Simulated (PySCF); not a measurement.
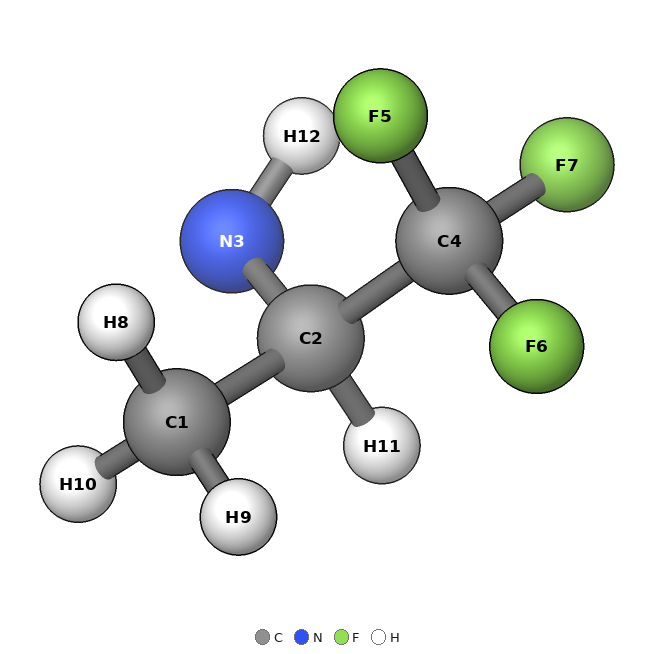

State: neutral, doublet. Computed geometry: GFN2-xTB optimisation. No frequency run is at hand to confirm it as a minimum. Level of theory: UKS B3LYP, pcH-1 on C F H N, non-relativistic (PySCF 2.14.0). Fermi-contact and spin-dipolar terms alone, no spin-orbit part.

Which nucleus has the largest dipolar (anisotropic) hyperfine coupling?

14N at N3: principal values −43.9, −43.1, 87.1 MHz.

List the isotropic and dipolar parts for the nuclei with the largest dipolar parts, one of each equivalent set.

```tsv
atom	isotope	a_iso (MHz)	dipolar part (MHz)
N3	14N	31.6	−43.9, −43.1, 87.1
H12	1H	−59.3	−52.6, −9.2, 61.8
H11	1H	213.4	−7.8, −2.9, 10.7
H10	1H	−2.3	−4.2, −3.3, 7.4
F5	19F	0.0	−5.8, −1.4, 7.2
H8	1H	−2.2	−4.4, −2.7, 7.1
C1	13C	29.7	−3.7, −3.2, 6.9
F7	19F	−1.7	−3.7, −2.5, 6.2
```

Timing: the PySCF run behind this (12 atoms in its input) took 42 s (wall time) on one thread of Arm Neoverse V1, with a peak memory of 0.89 GiB. The host was shared with other jobs, which can slow a run.
